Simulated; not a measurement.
# C2H3ClSi (SMILES ClC1=C[SiH2]1): SVWN5/def2-SVP

What is the electronic atomisation energy of C2H3ClSi at SVWN5/def2-SVP? 

The results are computed with an electronic-structure code.

57 further runs of the same task are left out: 57 set aside as unsound or not needed. Runs told in other sessions of the task aren't counted.

## Step 1: The molecule

C2H3ClSi: 7 atoms, total charge 0, spin state singlet. SMILES: `ClC1=C[SiH2]1`. The shape is that of a PBE0-D4/def2-TZVP optimisation.

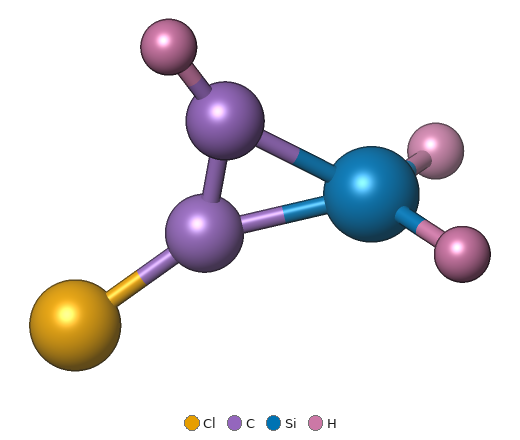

The structure, seen from a chosen angle (chlorine amber, carbon purple, silicon blue, hydrogen pink).

## Step 2: The energy at SVWN5/def2-SVP

run.yaml

```yaml
crystal:
  periodic: [false, false, false]
  atoms:
    - {symbol: Cl, position_ang: [-1.169200, -2.293300, 0.411500]}
    - {symbol: C, position_ang: [-0.358000, -0.819900, 0.163200]}
    - {symbol: C, position_ang: [0.836800, -0.330000, 0.466700]}
    - {symbol: Si, position_ang: [-0.185900, 0.871600, -0.438900]}
    - {symbol: H, position_ang: [1.727500, -0.673800, 0.975600]}
    - {symbol: H, position_ang: [-0.837800, 2.011300, 0.248800]}
    - {symbol: H, position_ang: [0.047800, 1.166200, -1.872600]}
basis:
  gaussian:
    orbitals: def2-SVP
hamiltonian:
  xc: {name: SVWN5}
accuracy: high
output: {orbitals: {seedname: orbitals}}
```

Run with:

```
$ dft run run.yaml --threads 1 --pin off --max-ram 3480MiB --events-out events.jsonl --progress --plain --runs-dir runs
```

Standard output:

```text
Warning: RAYON_NUM_THREADS=1 ignored (pool sized by the plan → 1); use --threads N
Functional definition: SVWN5
  name "SVWN5"
  exchange = slater_x
  correlation = vwn5_c
1684 factors; integrals over basis functions are off by at most 3.6e-9 eV
mean field evaluation 1: about -22410.7561 eV, gradient 6.4e1 eV
mean field evaluation 2: about -22377.1634 eV, gradient 1.2e2 eV
mean field evaluation 4: about -22421.2369 eV, gradient 8.2e0 eV
mean field evaluation 8: about -22421.4780 eV, gradient 1.5e-1 eV
mean field evaluation 16: about -22421.4725 eV, gradient 2.7e-5 eV
mean field -22421.47246718 eV, -823.9739153491 hartree, gradient 5.6e-8 eV, S^2 0.000000; 0 other end points of the search recorded, 0 dependent functions left out
reference -22421.47246998 eV, -823.9739154519 hartree; 23, 23 occupied and 56, 56 virtual orbitals, 1684 factors
Total energy: -22421.47246998 eV, -823.9739154519 hartree
```

Run time: 3.3 s. Hardware: 1 thread of Arm Neoverse V1, shared host; peak memory 0.19 GiB.

## Step 3: The C atom

molecule.yaml

```yaml
crystal:
  periodic: [false, false, false]
  atoms:
    - {symbol: C, position_ang: [0.000000, 0.000000, 0.000000]}
basis:
  gaussian:
    orbitals: def2-SVP
magnetization:
  spin_polarized: true
  initial_magnetization: 2
hamiltonian:
  xc: {name: SVWN5}
accuracy: high
```

Run the same way, it converges to -37.42165 Eh (log not shown).

## Step 4: The Cl atom, same level

in.yaml

```yaml
crystal:
  periodic: [false, false, false]
  atoms:
    - {symbol: Cl, position_ang: [0.000000, 0.000000, 0.000000]}
basis:
  gaussian:
    orbitals: def2-SVP
magnetization:
  spin_polarized: true
  initial_magnetization: 1
hamiltonian:
  xc: {name: SVWN5}
accuracy: high
```

Run with:

```
$ dft run in.yaml --threads 1 --pin off --max-ram 3480MiB --events-out events.jsonl --progress --plain --runs-dir runs
```

Standard output:

```text
Warning: RAYON_NUM_THREADS=1 ignored (pool sized by the plan → 1); use --threads N
[... 4 set-up lines as earlier in the session ...]
134 factors; integrals over basis functions are off by at most 2.6e-9 eV
mean field evaluation 1: about -12475.9902 eV, gradient 3.3e0 eV
mean field evaluation 2: about -12475.9172 eV, gradient 4.8e0 eV
mean field evaluation 4: about -12475.9950 eV, gradient 3.0e0 eV
mean field evaluation 8: about -12475.9949 eV, gradient 3.1e0 eV
mean field evaluation 16: about -12476.0517 eV, gradient 2.8e-6 eV
mean field evaluation 32: about -12475.9333 eV, gradient 4.4e0 eV
mean field -12476.05168583 eV, -458.4864428826 hartree, gradient 2.2e-8 eV, S^2 0.750746; 2 other end points of the search recorded, 0 dependent functions left out
reference -12476.05168672 eV, -458.4864429155 hartree; 9, 8 occupied and 9, 10 virtual orbitals, 134 factors
Total energy: -12476.05168672 eV, -458.4864429155 hartree
```

Wall time 0.83 s (1 thread of Arm Neoverse V1, shared host).

## Step 5: The H atom, same level

molecule.yaml

```yaml
crystal:
  periodic: [false, false, false]
  atoms:
    - {symbol: H, position_ang: [0.000000, 0.000000, 0.000000]}
basis:
  gaussian:
    orbitals: def2-SVP
magnetization:
  spin_polarized: true
  initial_magnetization: 1
hamiltonian:
  xc: {name: SVWN5}
accuracy: high
```

Run with:

```
$ dft run molecule.yaml --threads 1 --pin off --max-ram 3480MiB --events-out events.jsonl --progress --plain --runs-dir runs
```

Standard output:

```text
Warning: RAYON_NUM_THREADS=1 ignored (pool sized by the plan → 1); use --threads N
[... 4 set-up lines as earlier in the session ...]
15 factors; integrals over basis functions are off by at most 8.9e-10 eV
mean field evaluation 1: about -12.9915 eV, gradient 3.1e-1 eV
mean field evaluation 2: about -12.9914 eV, gradient 3.1e-1 eV
mean field evaluation 4: about -12.9926 eV, gradient 1.4e-5 eV
mean field evaluation 8: about -12.9926 eV, gradient 2.8e-8 eV
mean field -12.99257338 eV, -0.4774682650 hartree, gradient 2.8e-8 eV, S^2 0.750000; 0 other end points of the search recorded, 0 dependent functions left out
reference -12.99257482 eV, -0.4774683181 hartree; 1, 0 occupied and 4, 5 virtual orbitals, 15 factors
Total energy: -12.99257482 eV, -0.4774683181 hartree
```

Wall time 0.1 s (1 thread of Arm Neoverse V1, shared host).

## Step 6: The Si atom at the same level

molecule.yaml

```yaml
crystal:
  periodic: [false, false, false]
  atoms:
    - {symbol: Si, position_ang: [0.000000, 0.000000, 0.000000]}
basis:
  gaussian:
    orbitals: def2-SVP
accuracy: high
magnetization:
  spin_polarized: true
  initial_magnetization: 2
hamiltonian:
  xc: {name: SVWN5}
```

Run the same way, it converges to -288.10749 Eh (log not shown).

## Step 7: Results

Level: SVWN5/def2-SVP.

```
                     quantity          value
       molecule: total energy  -823.97392 Eh
        molecule: HOMO energy       -6.56 eV
        molecule: LUMO energy       -1.43 eV
      molecule: HOMO–LUMO gap        5.13 eV
         C atom: total energy   -37.42165 Eh
                 C atom: ⟨S²⟩          2.002
        Cl atom: total energy  -458.48644 Eh
                Cl atom: ⟨S²⟩          0.751
         H atom: total energy    -0.47747 Eh
                 H atom: ⟨S²⟩          0.750
        Si atom: total energy  -288.10749 Eh
                Si atom: ⟨S²⟩          2.001
electronic atomisation energy      30.049 eV
```

In words: Taking the molecule apart into free atoms costs 30.05 eV (2899 kJ/mol), before zero-point energy and without spin-orbit coupling.
